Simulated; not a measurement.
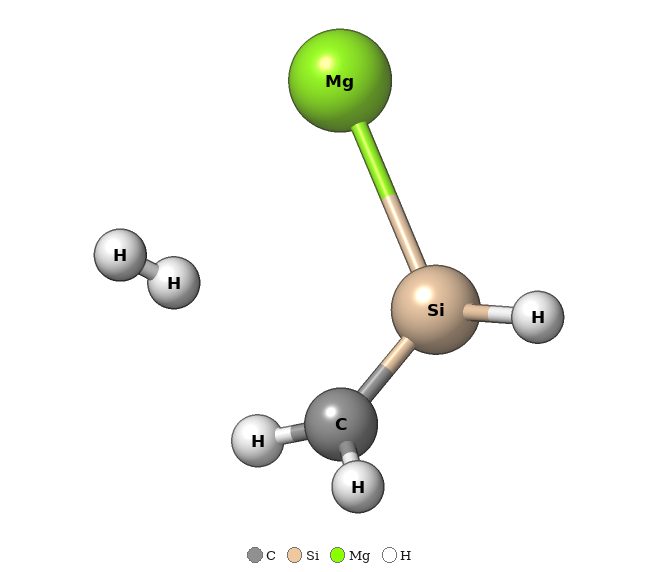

The picture comes from a calculation with the program.

Rendered structure (ball-and-stick style). Every bond is drawn as one stick, whatever its order.

State: charge −1, singlet.

**Count the atoms of each element.**

CH₅MgSi⁻, 8 atoms: 1 carbon, 5 hydrogen, 1 magnesium and 1 silicon. Judged by distances it falls into 2 fragments: CH3MgSi, H2.

**How many sets of symmetry-equivalent atoms are there?**

8: 1 C, 1 Si, 1 Mg, 1 H, 1 H, 1 H, 1 H, 1 H.

**What is the point group of this geometry?**

C1.

**How many bonds of each kind are drawn?**

2 C–H, 1 C–Si, 1 Mg–Si, 1 H–H, 1 Si–H. Sticks follow a distance rule.

The PBE0-D4/def2-TZVPD run behind this (8 atoms in its input) took 1.9 min (wall time) on 2 threads of Arm Neoverse V1. The host was shared, and the program was a development build.
